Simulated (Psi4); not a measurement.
**GeSiH5 (SMILES [SiH2][GeH3]): UPBE/aug-cc-pVTZ (density fitting with def2-universal-jkfit, sweep point 9)**

Aim: the vertical ionisation energy of GeSiH5 at UPBE/aug-cc-pVTZ (density fitting with def2-universal-jkfit, sweep point 9), from 2 runs. Input form: a Python script.

The calculation is run with Psi4 1.11.

## 1. The structure to begin with

GeSiH5 has 7 atoms, charge 0, and is taken as a doublet. SMILES: `[SiH2][GeH3]`. The coordinates come from a PBE0-D4/def2-TZVP relaxation.

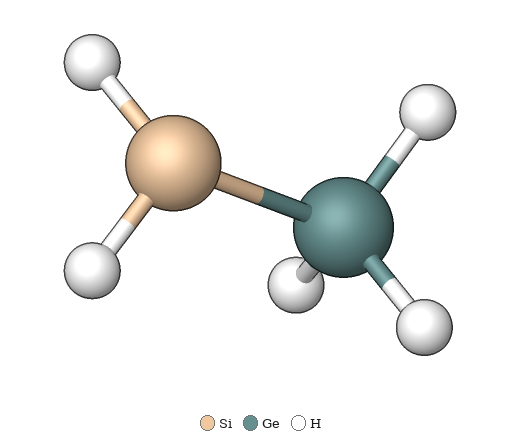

The structure, seen from a chosen angle (silicon light orange, germanium teal, hydrogen white).

## 2. A single-point energy at UPBE/aug-cc-pVTZ (density fitting with def2-universal-jkfit, sweep point 9)

calc.py reads:

```python
import psi4

psi4.set_memory('1600 MB')
psi4.set_num_threads(1)
psi4.set_output_file('psi4.out', False)

m = psi4.geometry("""
0 2
Si    -0.094700    -1.423600    -0.163400
Ge     0.288700     0.914700    -0.097700
H      0.173200    -2.103400     1.133900
H     -1.456400    -1.784700    -0.645400
H      0.037100     1.517100    -1.489000
H     -0.633800     1.622900     0.913200
H      1.746900     1.189100     0.302700
symmetry c1
""")

options = {'reference': 'uks', 'puream': True, 'scf_type': 'df', 'dft_radial_points': 99, 'dft_spherical_points': 590, 'maxiter': 100, 'df_basis_scf': 'def2-universal-jkfit'}
psi4.set_options(options)

result = psi4.energy("pbe/aug-cc-pVTZ")
print(f'pbe/aug-cc-pVTZ energy: {result:.10f} Eh')
```

On the command line:

```bash
$ python calc.py
```

psi4.out:

```text
[...]
  Running in c1 symmetry.
[...]
  Nuclear repulsion =  161.873842239471173
[...]
  Multiplicity = 2
[...]
  Nalpha       = 26
  Nbeta        = 25
[...]
    Number of basis functions: 224
[...]
   @DF-UKS iter   1: -2367.33682998645736   -1.53196e+00   1.12576e-02 DIIS/ADIIS
[...]
   @DF-UKS iter  10: -2369.01437644828911   -6.96868e-08   4.92642e-07 DIIS
[...]
   @S^2 Observed:                7.536527030E-01
[...]
    Orbital Energies [Eh]
    ---------------------
    Alpha Occupied:
       1A   -397.071750     2A    -65.438960     3A    -49.179787
       4A    -43.792789     5A    -43.792378     6A    -43.792362
       7A     -5.973938     8A     -5.067914     9A     -4.188719
      10A     -4.187803    11A     -4.187788    12A     -3.482603
      13A     -3.477182    14A     -3.476845    15A     -1.095818
      16A     -1.095711    17A     -1.095137    18A     -1.093423
      19A     -1.093305    20A     -0.526676    21A     -0.458330
      22A     -0.328817    23A     -0.314391    24A     -0.302947
      25A     -0.276580    26A     -0.192183
    Alpha Virtual:
[...]
  @DF-UKS Final Energy: -2369.01437644828911
   => Energetics <=
    Nuclear Repulsion Energy =            161.8738422394711733
    One-Electron Energy =               -3621.0664222351101671
    Two-Electron Energy =                1191.4072717254298368
    DFT Exchange-Correlation Energy =    -101.2290681780802828
    Empirical Dispersion Energy =           0.0000000000000000
    VV10 Nonlocal Energy =                  0.0000000000000000
    Total Energy =                      -2369.0143764482891129
  UHF NO Occupations:
  HONO-2 :   24  A 1.9996387
  HONO-1 :   25  A 1.9989129
[...]
 Multipole Moments:
 ------------------------------------------------------------------------------------
     Multipole            Electronic (a.u.)      Nuclear  (a.u.)        Total (a.u.)
 ------------------------------------------------------------------------------------
 L = 1.  Multiply by 2.5417464519 to convert [e a0] to [Debye]
 Dipole X            :          2.0215924           -2.0235143           -0.0019220
 Dipole Y            :          6.9908209           -6.9605561            0.0302647
 Dipole Z            :         -0.6011526            0.6092153            0.0080627
 Magnitude           :                                                    0.0313792
[...]
```

On the terminal:

```text
pbe/aug-cc-pVTZ energy: -2369.0143764483 Eh
```

Run time: 55 s. Hardware: 1 thread of AMD EPYC 9R45 (Zen 5), shared host; peak memory 1.6 GiB.

## 3. The singlet cation

job.py reads:

```python
import psi4

psi4.set_memory(1600000000)
psi4.set_num_threads(1)
psi4.core.set_output_file('psi4.out', False)

m = psi4.geometry("""
1 1
Si    -0.094700    -1.423600    -0.163400
Ge     0.288700     0.914700    -0.097700
H      0.173200    -2.103400     1.133900
H     -1.456400    -1.784700    -0.645400
H      0.037100     1.517100    -1.489000
H     -0.633800     1.622900     0.913200
H      1.746900     1.189100     0.302700
symmetry c1
""")

psi4.set_options(dict(basis='aug-cc-pVTZ', puream=True, scf_type='df', dft_radial_points=99, dft_spherical_points=590, df_basis_scf='def2-universal-jkfit'))

result, w = psi4.energy('pbe', return_wfn=True)
print('E =', round(result, 9))
```

On the command line:

```bash
$ python job.py
```

psi4.out:

```text
[...]
  Running in c1 symmetry.
[...]
  Nuclear repulsion =  161.873842239471173
[...]
  Multiplicity = 1
[...]
  Nalpha       = 25
  Nbeta        = 25
[...]
    Number of basis functions: 224
[...]
   @DF-RKS iter   1: -2367.08268635371314   -1.27781e+00   1.11657e-02 DIIS/ADIIS
[...]
   @DF-RKS iter  11: -2368.71009466658597   -3.02025e-08   9.74998e-08 DIIS
[...]
    Orbital Energies [Eh]
    ---------------------
    Doubly Occupied:
       1A   -397.276495     2A    -65.728270     3A    -49.384587
       4A    -43.998358     5A    -43.996980     6A    -43.996611
       7A     -6.178363     8A     -5.352522     9A     -4.395572
      10A     -4.391487    11A     -4.390377    12A     -3.772218
      13A     -3.758916    14A     -3.758793    15A     -1.301417
      16A     -1.301068    17A     -1.299557    18A     -1.296697
      19A     -1.296194    20A     -0.744896    21A     -0.676094
      22A     -0.554763    23A     -0.512572    24A     -0.491347
      25A     -0.490892
[...]
  @DF-RKS Final Energy: -2368.71009466658597
   => Energetics <=
    Nuclear Repulsion Energy =            161.8738422394711733
    One-Electron Energy =               -3609.6812397913827226
    Two-Electron Energy =                1180.0516751788684360
    DFT Exchange-Correlation Energy =    -100.9543722935431020
    Empirical Dispersion Energy =           0.0000000000000000
    VV10 Nonlocal Energy =                  0.0000000000000000
    Total Energy =                      -2368.7100946665859738
[...]
 Multipole Moments:
 ------------------------------------------------------------------------------------
     Multipole            Electronic (a.u.)      Nuclear  (a.u.)        Total (a.u.)
 ------------------------------------------------------------------------------------
 L = 1.  Multiply by 2.5417464519 to convert [e a0] to [Debye]
 Dipole X            :          1.7727122           -2.0235143           -0.2508021
 Dipole Y            :          5.0934953           -6.9605561           -1.8670608
 Dipole Z            :         -0.7090602            0.6092153           -0.0998449
 Magnitude           :                                                    1.8864747
[...]
```

On the terminal:

```text
E = -2368.710094667
```

It took 32 s on 1 thread of AMD EPYC 9R45 (Zen 5), shared host; peak memory 1.6 GiB.

## 4. Summary of results

At UPBE/aug-cc-pVTZ (density fitting with def2-universal-jkfit, sweep point 9):

| quantity | value |
| --- | --- |
| doublet GeSiH5: total energy | -2369.01438 Eh |
| doublet GeSiH5: dipole moment | 0.08 D |
| doublet GeSiH5: HOMO energy (highest over α and β) | -5.23 eV |
| doublet GeSiH5: LUMO energy (lowest over α and β) | -3.61 eV |
| doublet GeSiH5: ⟨S²⟩ | 0.754 |
| singlet cation: total energy | -2368.71009 Eh |
| singlet cation: HOMO energy | -13.36 eV |
| singlet cation: LUMO energy | -11.15 eV |
| singlet cation: HOMO–LUMO gap | 2.21 eV |
| vertical ionisation energy (to the singlet cation) | 8.280 eV |

**Reading.** The vertical ionisation energy comes to 8.28 eV (191 kcal/mol). Only the singlet of the ionised species was computed; a triplet could lie lower.
